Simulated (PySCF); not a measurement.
## Electronic structure of C$_{2}$H$_{8}$F$_{3}$NSi$_{2}$ (SMILES FC(F)(F)CN[SiH2][SiH3]) in real space

```yaml
atoms:
  - { symbol: F, position_ang: [3.6435, -0.1495, 0.6262] }
  - { symbol: C, position_ang: [2.3494, -0.3748, 0.3483] }
  - { symbol: F, position_ang: [2.2879, -0.6991, -0.9496] }
  - { symbol: F, position_ang: [1.9945, -1.4745, 1.0331] }
  - { symbol: C, position_ang: [1.4686, 0.8221, 0.7043] }
  - { symbol: N, position_ang: [0.0755, 0.5350, 0.5897] }
  - { symbol: Si, position_ang: [-0.7773, 0.6128, -0.9197] }
  - { symbol: Si, position_ang: [-2.9954, 0.3537, -0.3634] }
  - { symbol: H, position_ang: [1.7346, 1.1145, 1.7274] }
  - { symbol: H, position_ang: [1.7278, 1.6330, 0.0210] }
  - { symbol: H, position_ang: [-0.2207, -0.1504, 1.2687] }
  - { symbol: H, position_ang: [-0.2868, -0.3482, -1.9219] }
  - { symbol: H, position_ang: [-0.3839, 1.9381, -1.4194] }
  - { symbol: H, position_ang: [-3.7938, 0.2286, -1.5846] }
  - { symbol: H, position_ang: [-3.5602, 1.4778, 0.3877] }
  - { symbol: H, position_ang: [-3.2713, -0.8426, 0.4410] }
```

Geometry: GFN2-xTB.

Method: PBE0/pcSseg-1, SCF density, gas phase, non-relativistic (PySCF 2.14.0).

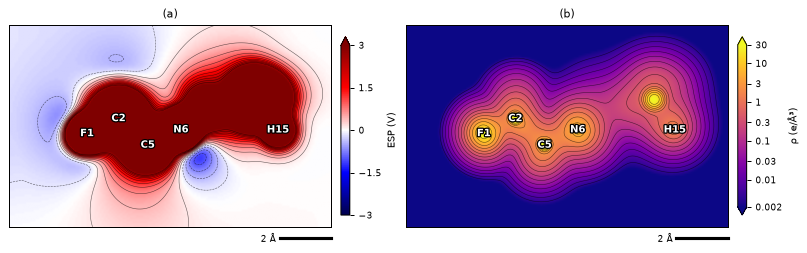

Figure 1. (a) electrostatic potential; (b) total electron density on the plane of atoms F1, C2 and C5.

Q: Interpret the plot.

A:
- Atoms in the plane: F, C, N and H.
- C–F (1.34 Å): the density is about 2.4 e/Å³ at the midpoint.
- C–N (1.43 Å): ρ at the midpoint is about 2 e/Å³.
- C–C (1.53 Å): the density is about 1.8 e/Å³ at the midpoint.
- In this plane, outside the dense part of the molecule, the potential is most negative (−1.1 V) near N6.

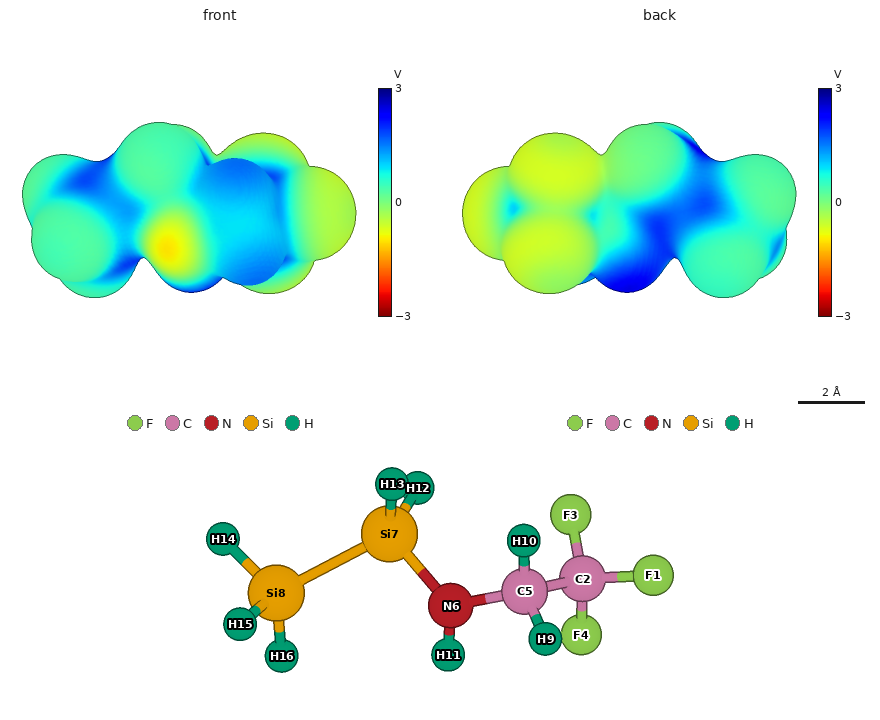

Figure 2. The electrostatic potential painted on the density surface at 0.004 e/bohr³, seen from the front and from behind; red is negative and blue positive. The bare structure is drawn below in the same view.

Q: Which sites attract a positive test charge, and which a negative one?

A: A positive charge is drawn to the negative regions and a negative charge to the positive ones. The most negative region (about −0.9 V) lies over N6, the most positive (about +2.3 V) over Si7 and H11.

Q: What dipole moment does the calculation give?

A: Its dipole moment is 1.59 D.

Time and hardware: the PBE0/pcSseg-1 NMR shielding run behind this (16 atoms in its input) took 41 s of wall time on one thread of Arm Neoverse V1, with a peak memory of 0.84 GiB. The host was shared with other jobs, which can slow a run.
